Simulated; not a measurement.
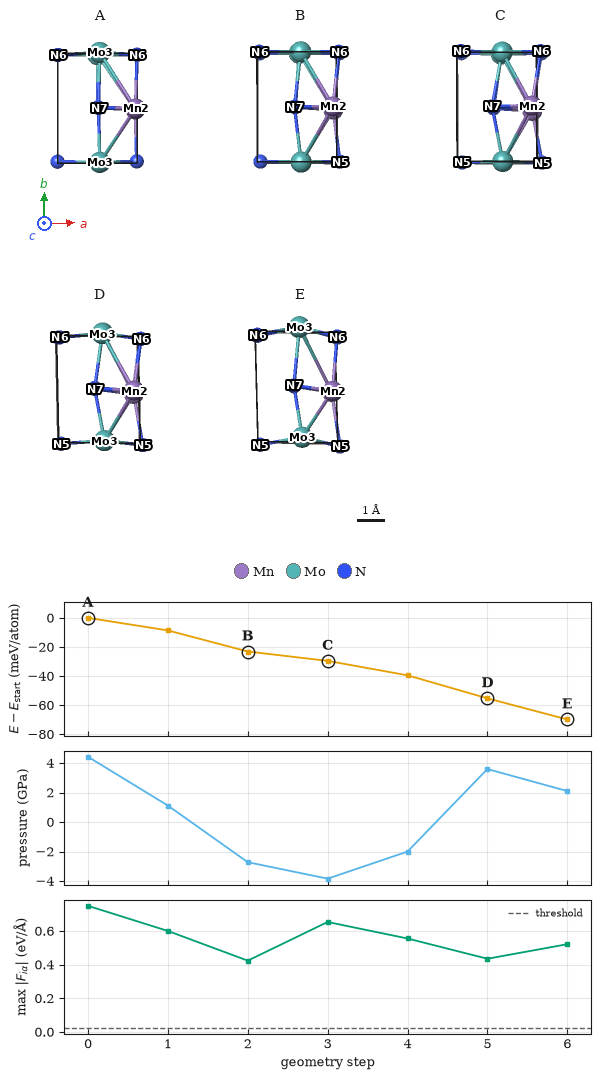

Frames of a relaxation of crystalline MnMoN$_{2}$ (a generated structure, set up in P1) (coarse preliminary run), marked on the history of the run. A ball-and-stick model of the cell of the calculation, seen along the c axis.

All numbers below come from DFT PBE, scalar-relativistic, plane waves, PAW. (plane-wave cutoff 420 eV; k-point mesh 8 × 6 × 4; occupations gaussian; smearing width 0.2 eV; collinear spin; cell and atoms relaxed; force threshold 0.025 eV/Å; at most 60 steps)

Q: What happens along the run?

A: The run was cut off at its time limit before the relaxation converged, so the last structure is only a point on the way. After 6 geometry steps the energy has fallen by 69.8 meV per atom. The largest force component goes from 0.75 to 0.52 eV/Å. Pressure: 4.42 GPa at the start and 2.10 GPa at the end. The largest move relative to the cell is that of a Mo atom, 0.29 Å along [1 1 0]. Largest moves by element: Mo 0.29 Å, N 0.21 Å, Mn 0.17 Å. The drawn cell changes as follows: a 3.040 → 3.064 Å (+0.8 %), b 4.218 → 4.242 Å (+0.6 %), c 6.001 → 5.827 Å (−2.9 %), α 90.9° → 90.0°, γ 89.8° → 92.8°; the volume changes by −1.7 %. Near-neighbour distances that change, for instance: Mn–Mo 3.028 → 2.573 Å, Mn–Mo 3.005 → 2.568 Å, Mn–Mo 2.895 → 2.577 Å, Mn–Mo 2.805 → 2.529 Å. Bond angles that change, for instance: Mn–N–Mo 94.7° → 75.2°, Mo–N–Mo 176.6° → 161.0°, Mn–N–Mo 89.8° → 74.3°. The space group stays P1 (No. 1). Cost: 6.9 min on 1 thread of AMD EPYC 9R45 96-Core Processor (Zen 5) (shared host), peak memory 0.79 GiB. From step 0 to 2: an N atom moves most (0.14 Å), volume +1.5 %, energy −23.1 meV per atom. From step 2 to 3: an N atom moves most (0.09 Å), volume −0.8 %, energy −6.4 meV per atom. From step 3 to 5: a Mo atom moves most (0.17 Å), volume −2.7 %, energy −25.7 meV per atom. From step 5 to 6: a Mn atom moves most (0.12 Å), volume +0.3 %, energy −14.5 meV per atom.

| step | E − E(0), meV/atom | largest force component, eV/Å | pressure, GPa | volume, Å³/atom |
| --- | --- | --- | --- | --- |
| 0 | 0.00 | 0.7492 | 4.42 | 9.617 |
| 1 | -8.61 | 0.6001 | 1.11 | 9.715 |
| 2 | -23.12 | 0.4236 | -2.72 | 9.757 |
| 3 | -29.57 | 0.6533 | -3.84 | 9.683 |
| 4 | -39.49 | 0.5552 | -2.00 | 9.551 |
| 5 | -55.31 | 0.4349 | 3.59 | 9.425 |
| 6 | -69.84 | 0.5213 | 2.10 | 9.456 |
